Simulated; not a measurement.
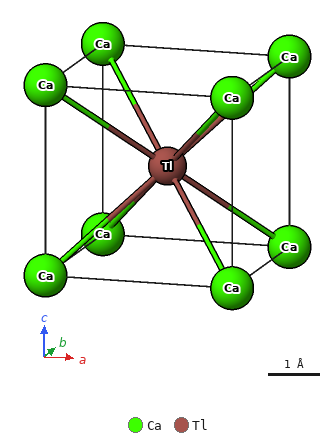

*The input geometry (ball-and-stick view of the cell of the calculation, seen slightly off an axis). An atom can appear more than once, as a periodic image.*

Single-point calculation of CaTl

The run: single-point calculation of CaTl (Pm-3m, 2 atoms in the cell). Method and program: DFT PBE, scalar-relativistic, plane waves, PAW, no spin polarisation.

It belongs to a series of runs on one base structure; here: volume 29.764 Å³/atom.

### Input file
```yaml
crystal:
  lattice:
    - [3.9045665867, 0.0, 0.0]
    - [0.0, 3.9045665867, 0.0]
    - [0.0, 0.0, 3.9045665867]
  atoms:
    - { symbol: Ca, position: [0.0, 0.0, 0.0] }
    - { symbol: Tl, position: [0.5, 0.5, 0.5] }
basis:
  ecutwfc: 420
  ecutrho_ratio: 4
kpoints:
  mp_grid: { grid: [6, 6, 6] }
hamiltonian:
  xc: pbe
scf:
  occupations: { method: gaussian, width: 0.05 }
output:
  forces: true
  stress: true
  eigenvalues: true
```

Run on 8 threads of Arm Neoverse N1, 98 GiB of memory available, shared host.

Launched with:
```bash
dft run input.yaml --threads 8 --pin off --max-ram 12288MiB --backend cpu --events-out ev --progress --plain --runs-dir out
```

### Output
```
Engine: dft, aarch64-unknown-linux-gnu
Pseudopotentials: kind: paw
Pseudopotential: Ca, paw, valence charge 10, recommended cutoff 420 eV (normal), Ca.paw
Pseudopotential: Tl, paw, valence charge 13, recommended cutoff 420 eV (normal), Tl.paw
Functional definition: PBE
  parameter kappa = 0.804
  parameter beta = 0.06672455060314922
  exchange = pbe_x(kappa = kappa, mu = beta*pi^2/3)
  correlation = pbe_c(beta = beta)
Crystal: 2 atoms, lattice volume = 59.528 Å³
Basis set: ecut = 420 eV, 1189 PW (Γ), exchange–correlation on 54×54×54 points (8 copies of the dense FFT grid, shifted against one another)
Bands: 16, of which v1, the nominal top of the filled ones, is band 12 counted from 1 (11 counted from 0)
Symmetry: 48 space group operations
Space group: Pm-3m (ITA 221), of the structure as read, at distance tolerance 3.9e-5 Å
k-points: 20 of 216
Non-local potential: Ca, projectors of the file, l = 0: 3, l = 1: 2, l = 2: 2
Non-local potential: Tl, projectors of the file, l = 0: 2, l = 1: 2, l = 2: 2, l = 3: 1
PAW form: soft (Blöchl's): semilocal exchange-correlation on the pseudo side does not see the compensation charge
PAW one-centre angular grid: Ca, 110 points (default); XC on 64 Gauss nodes
PAW one-centre angular grid: Tl, 590 points (default); XC on 64 Gauss nodes
Initial density: superposition of atomic densities (neutral atoms: chi_scale 0, normalization atom), corrected by the library's trained network
Initial wavefunctions: pseudopotential atomic-orbital guess
Functional: x = pbe(κ = 0.804, μ = 0.2195149727645171), c = pbe(β = 0.06672455060314922)
SCF iter   1: F=—  HF=-13261.916549 eV  |F-HF|=—  |Δ(HF+E_count)|=         —  Δρ=1.71e-3  dr2=4.70e-3  ethr=1.77e-3  ⟨swp⟩=6.0  Hψ=1811  notcnv=0
preconditioner: auto → Resta (q_TF=auto, 2.328 Å⁻¹)  ε∞=3.8  [insulator: Δε(μ)=0.141 eV  Ē_g=11.216 eV  σ=0.050 eV  W_gap=0.51  n_scr=18 (ndim 8)  ℏωp=18.6 eV  f_vac=0.000  D(μ)=1.36/eV (n_scr^D=6)  ε∞_Penn≈3.8]
SCF iter   2: F=—  HF=-13261.916042 eV  |F-HF|=—  |Δ(HF+E_count)|=   5.07e-4  Δρ=6.72e-4  dr2=4.38e-4  ethr=2.04e-5  ⟨swp⟩=2.7  Hψ=710  notcnv=0  defer=9
SCF iter   3: F=—  HF=-13261.915924 eV  |F-HF|=—  |Δ(HF+E_count)|=   1.17e-4  Δρ=2.55e-4  dr2=5.78e-5  ethr=1.91e-6  ⟨swp⟩=2.0  Hψ=352  notcnv=0  defer=9
SCF iter   4: F=—  HF=-13261.915879 eV  |F-HF|=—  |Δ(HF+E_count)|=   4.51e-5  Δρ=2.58e-5  dr2=2.24e-7  ethr=2.51e-7  ⟨swp⟩=2.0  Hψ=359  notcnv=0  defer=9
iter 5 did not close the SCF: its close was put off for the readings that it lacked (scf_convergence_deferred on its scf_iter line)
SCF iter   5: F=-13261.915879 eV  HF=-13261.915879 eV  |F-HF|=2.00e-9  |Δ(HF+E_count)|=   6.99e-8  Δρ=3.57e-6  dr2=9.03e-9  ethr=9.75e-10  ⟨swp⟩=2.0  Hψ=542  notcnv=0  defer=9
SCF iter   6: F=-13261.915879 eV  HF=-13261.915879 eV  |F-HF|=4.93e-10  |Δ(HF+E_count)|=  8.08e-10  Δρ=6.78e-7  dr2=6.29e-10  ethr=3.93e-11  ⟨swp⟩=3.5  Hψ=1097  notcnv=0
SCF 1 converged in 6 iterations: F = -13261.915879 eV  dr2 = 6.29e-10
  greatest PAW one-centre occupation: 0.995 electrons in one spin orbital (limit 2), on the Ca atom at site 0 (counted from 0), in its partial waves of l = 0
```

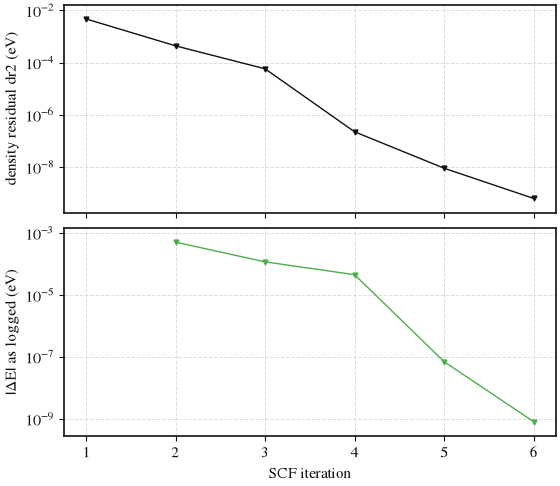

*Convergence of the self-consistent field: density residual dr2 and size of the energy change against the SCF iteration.*

The residual falls at every step.

```
SCF converged after 6 iterations
Free energy (F): -13261.915879 eV
Harris-Foulkes:  -13261.915879 eV  (|F-HF|=4.93e-10)
Internal energy: -13261.914194 eV  (E = F + TS)
E sigma→0 (E₀):  -13261.915037 eV
Entropy (-TS):   -0.001685 eV (-0.843 meV/atom)
Fermi energy:    8.932364 eV
--- Per-component energies (eV) ---
  E_band       = -146.867802
  E_kinetic    = 611.822725
  E_local      = -1654.989856  (includes V_loc(G=0)·N_el)
  E_nonlocal   = 379.919240
  E_hartree    = 584.144722
  E_xc         = -367.595573
  E_vxc        = -313.098721  (∫ρ·V_xc dr)
  E_paw        = -11023.382894  (= ΣΔE_a)
  E_vpaw       = -338.810880  (= ΣTr[D̂ρ^β])
  E_aug_tail   = 0.000028  (compensation charges beyond the density's cutoff)
  E_ewald      = -1791.832586
  E_smearing   = -0.001685  (= −TS)
  E_closure    = -0.000000  (closes the sum)
  Σ components = -13261.915879   (vs F -13261.915879, Δ=0.00e0)
--- Forces (eV/Å), atoms counted from 1 ---
  atom   1  Ca    -0.00000000    -0.00000000    -0.00000000
  atom   2  Tl     0.00000000     0.00000000     0.00000000
  max |Σ_I F_I| component: 4.17e-30 eV/Å
--- Stress (GPa, compression-positive) ---
        0.000173       0.000000      -0.000000
        0.000000       0.000173       0.000000
       -0.000000       0.000000       0.000173
  P = ⅓ Tr σ = 0.0002 GPa (0.002 kbar)
--- Band table (eV; the first three rows and the last of 20) ---
  k-point 0: bands = ["-32.8195", "-13.7973", "-13.7973", "-13.7973", "-2.6898", "-2.6898", "-2.5194", "-2.5194", "-2.5194", "0.6136", "10.1131", "10.1131", "11.7428", "11.7428", "11.7428", "12.7042"]
  k-point 1: bands = ["-32.8183", "-13.8192", "-13.7958", "-13.7958", "-2.6845", "-2.6428", "-2.5328", "-2.5328", "-2.5168", "0.8839", "8.8637", "10.1700", "11.2176", "11.2176", "11.4774", "12.6955"]
  k-point 2: bands = ["-32.8157", "-13.8626", "-13.7928", "-13.7928", "-2.6739", "-2.5595", "-2.5595", "-2.5508", "-2.5115", "1.6112", "6.6747", "10.2939", "10.6799", "10.6799", "12.3869", "12.6779"]
  k-point 19: bands = ["-32.8049", "-13.8620", "-13.8620", "-13.8620", "-2.6449", "-2.6449", "-2.6449", "-2.3688", "-2.3688", "4.4941", "7.5426", "7.5426", "7.5426", "12.4871", "12.4871", "12.4871"]
```

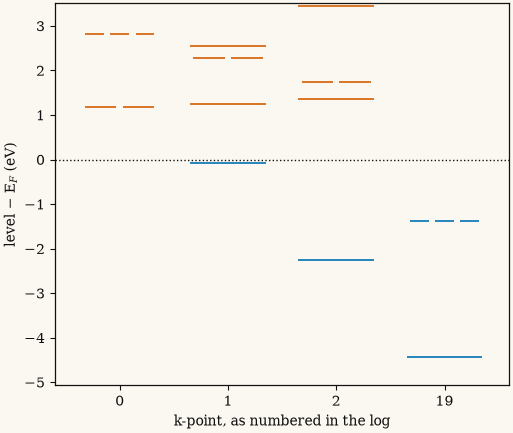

*Kohn–Sham levels near the Fermi level (dotted) at the few k-points that the log prints; levels within 0.02 eV of each other stand side by side.*

The system is metallic on the full mesh.

### Summary

| quantity | value |
| --- | --- |
| outcome | converged |
| space group (tolerance 0.01 Å) | Pm-3m (221) |
| electrons treated | 23 |
| free energy | −13261.9159 eV |
| Fermi energy | 8.932 eV |
| gap on the k-point mesh | none (metallic) |
| pressure | 0.00 GPa |
| largest force (length of the vector) | under 0.001 eV/Å |
| wall time | 0.78 s (CPU time 2.7 s) |
| peak memory | 0.33 GiB |

### Remarks

Spin–orbit coupling is left out, which matters for Tl.
